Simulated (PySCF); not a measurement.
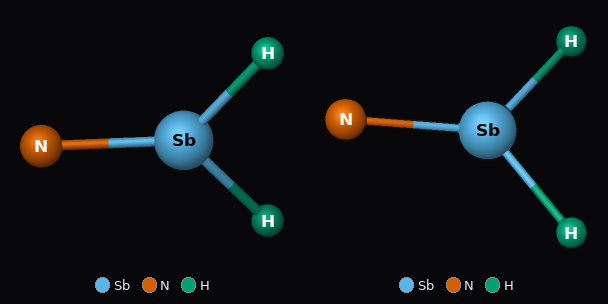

Both panels show the same species.

Computed geometry: PBE0/def2-TZVP with core potentials optimisation.

Description:

It has 4 atoms: 2 hydrogen, 1 nitrogen and 1 antimony (H2NSb). The point group is C2v. All atoms lie on one plane. Coordination: 1 Sb trigonal planar.

Run time: the calculation behind this (4 atoms in its input) needed 16 s of wall time on 4 threads (processor not recorded).
